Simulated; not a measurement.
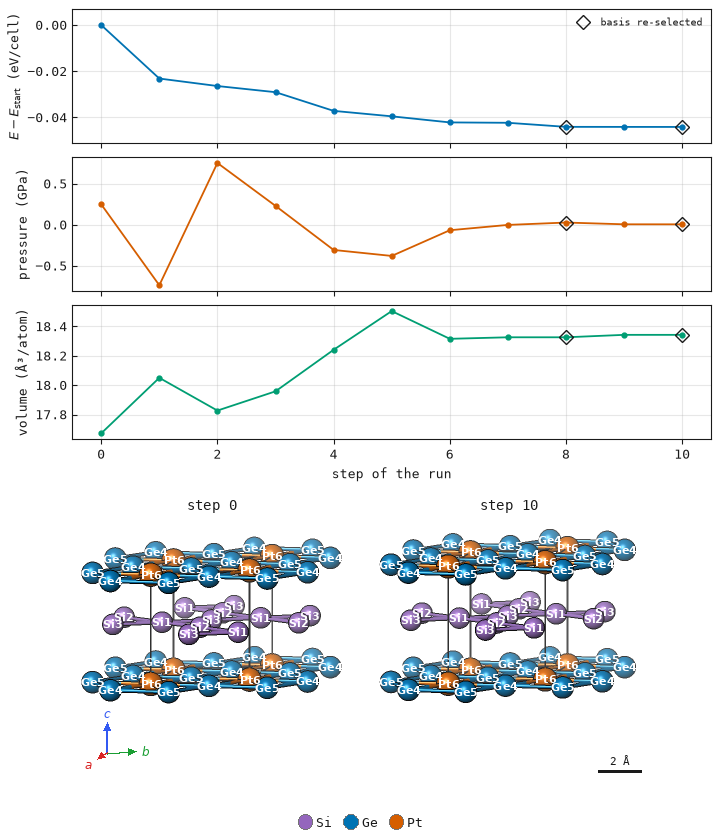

First and last geometry of a relaxation of solid Si₃Ge₂Pt (a generated structure, set up in P6/mmm), with the history of the run. A ball-and-stick model of the cell of the calculation, seen slightly off an axis.

The calculation used DFT PBE, scalar-relativistic, plane waves, PAW.

Input file:
```yaml
crystal:
  lattice:
    - [4.8577389621, 0.0, 0.0]
    - [-2.428869481, 4.2069253461, 0.0]
    - [0.0, 0.0, 5.1883572555]
  atoms:
    - { symbol: Si, position: [0.5, 0.0, 0.5] }
    - { symbol: Si, position: [0.0, 0.5, 0.5] }
    - { symbol: Si, position: [0.5, 0.5, 0.5] }
    - { symbol: Ge, position: [0.3333333333, 0.6666666667, 0.0] }
    - { symbol: Ge, position: [0.6666666667, 0.3333333333, 0.0] }
    - { symbol: Pt, position: [0.0, 0.0, 0.0] }
basis:
  ecutwfc: 420
kpoints:
  mp_grid: { grid: [12, 12, 8] }
hamiltonian:
  xc: pbe
scf:
  occupations: { method: gaussian, width: 0.1 }
output:
  forces: true
  stress: true
  eigenvalues: true
  write_density: true
  write_potential: true
  elf: true
  volumetric_format: npy
relax:
  adjacent_minimum: "off"
  f_tol: 0.01
  max_steps: 80
  cell: { stress_tol: 0.05 }
```

Run as
```bash
dft run input.yaml --threads 1 --pin off --max-ram 2560MiB --backend cpu --events-out ev --progress --plain --runs-dir out
```

> Did the run converge, and what did it change?

It converged. After 8 accepted moves (10 points after the start) the energy has fallen by 44.1 meV per cell of the calculation. All forces vanish by symmetry, so only the cell relaxes. Pressure: 0.25 GPa at the start and 0.00 GPa at the end. At 2 points the geometry stayed and the basis and grid were re-selected for the new cell (energy shift of 1.8 meV per cell of the calculation at most each time). The atoms keep their places relative to the cell (all moves are under 0.005 Å). The volume changes by +3.8 %, with a = b 4.858 → 4.776 Å (−1.7 %), c 5.188 → 5.571 Å (+7.4 %). Some distances before and after: Ge4–Pt6 2.805 → 2.758 Å, Ge4–Ge5 2.805 → 2.758 Å, Si1–Si2 2.429 → 2.388 Å. The space group stays P6/mmm (No. 191).

| step | E − E(0), meV/atom | pressure, GPa | volume, Å³/atom | note |
| --- | --- | --- | --- | --- |
| 0 | 0.00 | 0.25 | 17.672 |  |
| 1 | -3.86 | -0.74 | 18.050 |  |
| 2 | -4.40 | 0.75 | 17.827 |  |
| 3 | -4.85 | 0.23 | 17.958 |  |
| 4 | -6.20 | -0.31 | 18.241 |  |
| 5 | -6.59 | -0.38 | 18.504 |  |
| 6 | -7.03 | -0.07 | 18.315 |  |
| 7 | -7.06 | 0.00 | 18.326 |  |
| 8 | -7.35 | 0.03 | 18.326 | same geometry, new basis |
| 9 | -7.35 | 0.01 | 18.342 |  |
| 10 | -7.36 | 0.00 | 18.342 | same geometry, new basis |

The PBE cell relaxation behind this (6 atoms in its input) took 1.9 min (wall time) on one thread of Intel Xeon 6975P-C (Granite Rapids), with a peak memory of 0.65 GiB. The host was shared with other jobs. The program was a development build.
